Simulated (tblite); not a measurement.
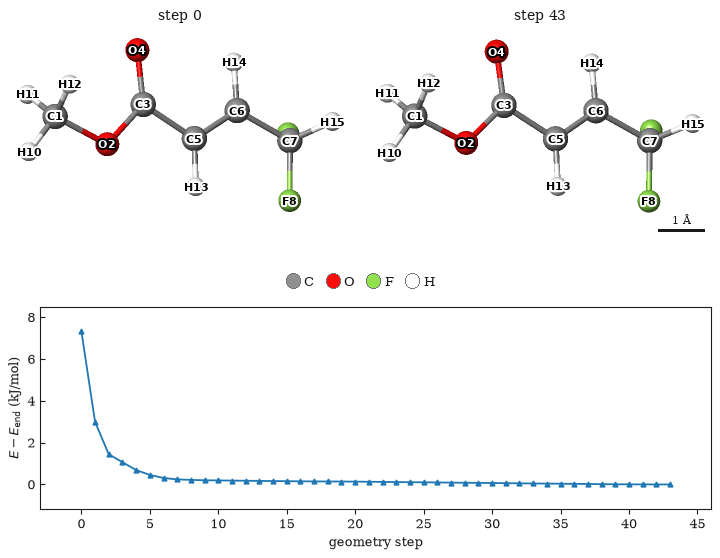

First and last geometry of a relaxation of C₅H₆F₂O₂, with the history of the run. A ball-and-stick model, seen at a tilt.

All numbers below come from tblite 0.8.0, GFN2-xTB geometry optimisation, gas phase. 

What do the curves and the structures tell?

It converged. Over 43 geometry steps the energy falls by 7.33 kJ/mol. The atom that moves furthest after the best rigid fit is an F atom (0.097 Å). Largest moves by element: F 0.097 Å, H 0.086 Å, O 0.043 Å, C 0.034 Å. Near-neighbour distances that change, for instance: C–O 1.442 → 1.421 Å, C–C 1.342 → 1.326 Å, C–C 1.483 → 1.497 Å, C–O 1.349 → 1.336 Å. Among the angles between lasting bonds that change: O–C–O 128.0° → 124.1°, O–C–C 107.8° → 110.8°, C–O–C 113.2° → 116.1°.

Run time: the GFN2-xTB geometry optimisation behind this (15 atoms in its input) took 0.26 s of wall time on one thread of Intel Xeon at 2.7 GHz, with a peak memory of 0.18 GiB. The host was shared with other jobs.
